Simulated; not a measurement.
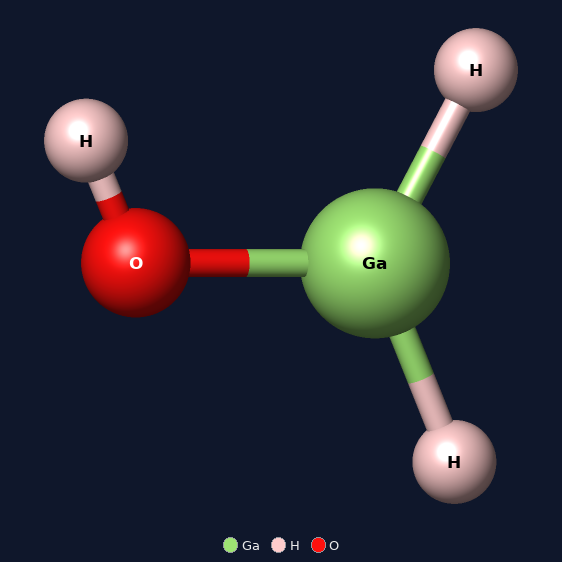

Rendered structure (ball-and-stick style). Every bond is drawn as one stick, whatever its order.

Which formula does it have?

GaH3O, 5 atoms: 1 gallium, 3 hydrogen and 1 oxygen.

How many atoms are distinct by symmetry?

5: 1 Ga, 1 H, 1 H, 1 O, 1 H.

How many bonds of each kind are drawn?

2 Ga–H, 1 Ga–O, 1 O–H. Sticks follow a distance rule.

More results for the same structure follow; atom numbers are the same in all pictures, views and colours differ. Computed geometry: PBE0-D4/def2-TZVP optimisation.

Geometry

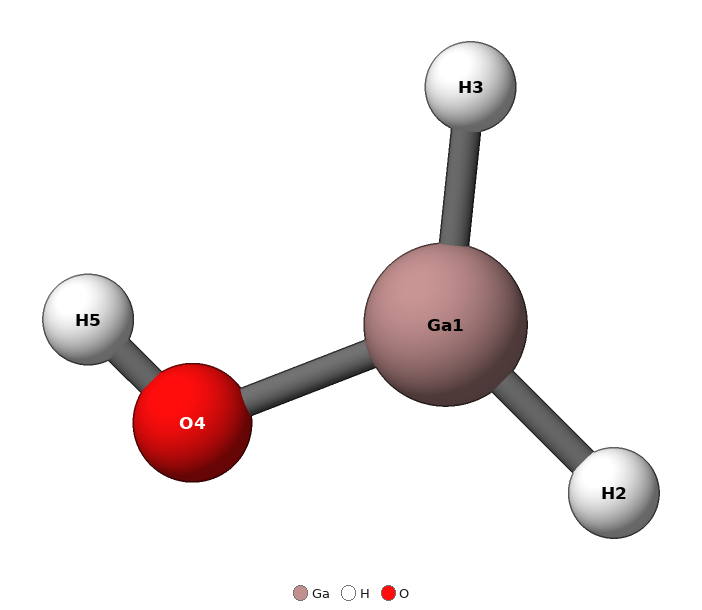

List the bonds and their lengths.

```json
{"bond": "Ga1–H2", "length (Å)": "1.556"}
{"bond": "Ga1–H3", "length (Å)": "1.565"}
{"bond": "Ga1–O4", "length (Å)": "1.788"}
{"bond": "O4–H5", "length (Å)": "0.959"}
```

Electronic properties

Method: RKS PBE0-D4/def2-TZVPP.

What does the calculation give?

- HOMO energy (Kohn–Sham orbital): −8.54 eV
- LUMO energy (Kohn–Sham orbital): −1.19 eV
- HOMO–LUMO gap: 7.35 eV

Thermal motion

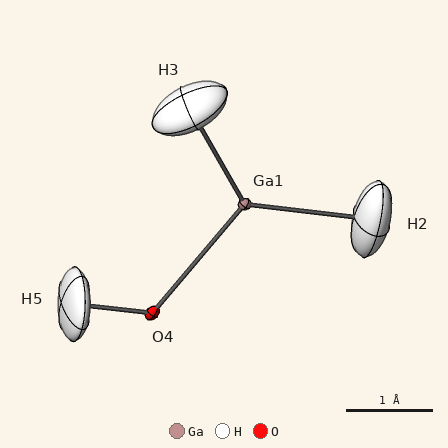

Displacement ellipsoids at the 50 % level, enlarged 1.5 times, from the internal vibrations of the free molecule (harmonic, no overall translation or rotation; no half-axis is drawn under 0.075 Å). Vibrations computed with RKS PBE0-D4/def2-TZVP. Temperature: 600 K.

Which atom has the largest mean-square displacement?

H5, with U_eq = 0.0288 Å².

Does H5 move more along its bond or across it?

Across it: the root-mean-square amplitude is 0.068 Å along the bond and up to 0.232 Å across, since bending and torsion are softer than stretching.

Give the displacement parameters, one line for each set of equivalent atoms.

```json
{"atom": "Ga1", "U_eq (Å²)": "0.00006", "rms amplitudes (Å)": "0.006, 0.006, 0.010"}
{"atom": "H2", "U_eq (Å²)": "0.0257", "rms amplitudes (Å)": "0.091, 0.157, 0.210"}
{"atom": "H3", "U_eq (Å²)": "0.0258", "rms amplitudes (Å)": "0.092, 0.160, 0.208"}
{"atom": "O4", "U_eq (Å²)": "0.00082", "rms amplitudes (Å)": "0.017, 0.019, 0.042"}
{"atom": "H5", "U_eq (Å²)": "0.0288", "rms amplitudes (Å)": "0.068, 0.168, 0.232"}
```

Vibrations

Harmonic vibrations computed with RKS PBE0-D4/def2-TZVP at a stationary point of the same level.

How many vibrational modes are there, and where do they lie?

9 modes: 471, 487, 622, 686, 740, 845, 1984, 2027, 3906 cm⁻¹.

Wall time of the runs with 5 atoms in the input: PBE0-D4/def2-TZVPP, 3.1 s; PBE0-D4/def2-TZVP relaxation, 15 s; PBE0-D4/def2-TZVP vibrational analysis, 39 s. They ran on 4 threads of Intel Xeon at 2.5 GHz. Launch command: `dft run in.yaml --threads 4 --pin off --events-out ev --progress --plain --max-ram 9574MiB`. This isn't a like-for-like benchmark. The hosts were shared, and the program was a development build.
